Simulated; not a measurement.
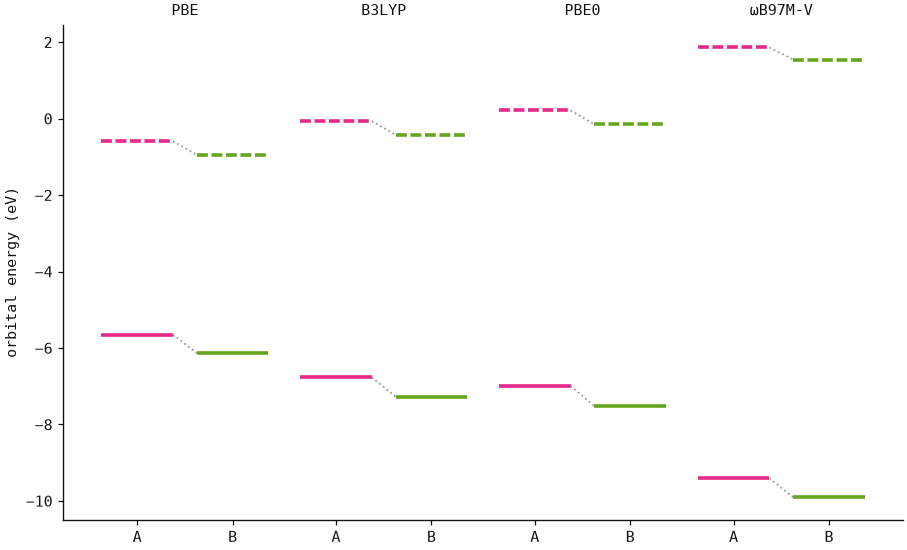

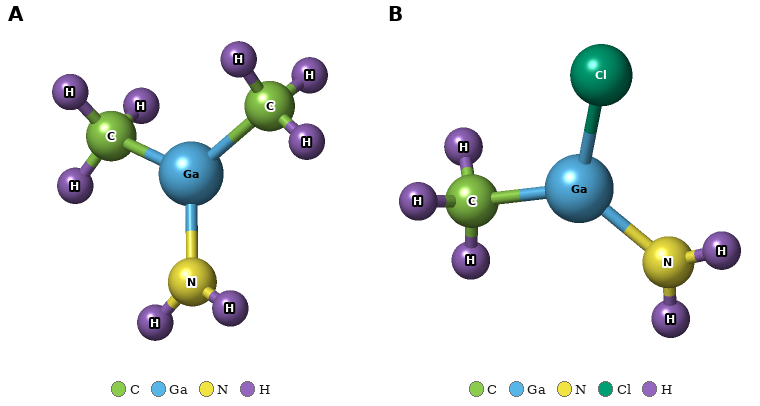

One change: A, C₂H₈GaN (SMILES [CH3][Ga]([CH3])[NH2]), becomes B, CH₅ClGaN (SMILES [CH3][Ga]([NH2])[Cl]). CH₃ on Ga is replaced by Cl. HOMO (solid) and LUMO (dashed) computed in def2-TZVPP at PBE0-D4/def2-TZVP geometries, both minima by their frequencies, gas phase. Empty levels above zero depend strongly on the basis.

What does the change do to HOMO and LUMO?

PBE: the HOMO falls by 0.49 eV, the LUMO falls by 0.36 eV, and the separation goes from 5.06 to 5.19 eV. B3LYP: the HOMO falls by 0.51 eV, the LUMO falls by 0.35 eV, and the separation goes from 6.70 to 6.86 eV. PBE0: the HOMO falls by 0.53 eV, the LUMO falls by 0.36 eV, and the separation goes from 7.21 to 7.37 eV. ωB97M-V: the HOMO falls by 0.50 eV, the LUMO falls by 0.32 eV, and the separation goes from 11.27 to 11.45 eV.

Do the functionals agree on the effect?

They agree on the direction for both levels; the HOMO shift lies between −0.53 and −0.49 eV and the LUMO shift between −0.36 and −0.32 eV, while the separations themselves differ by up to 6.3 eV between functionals.
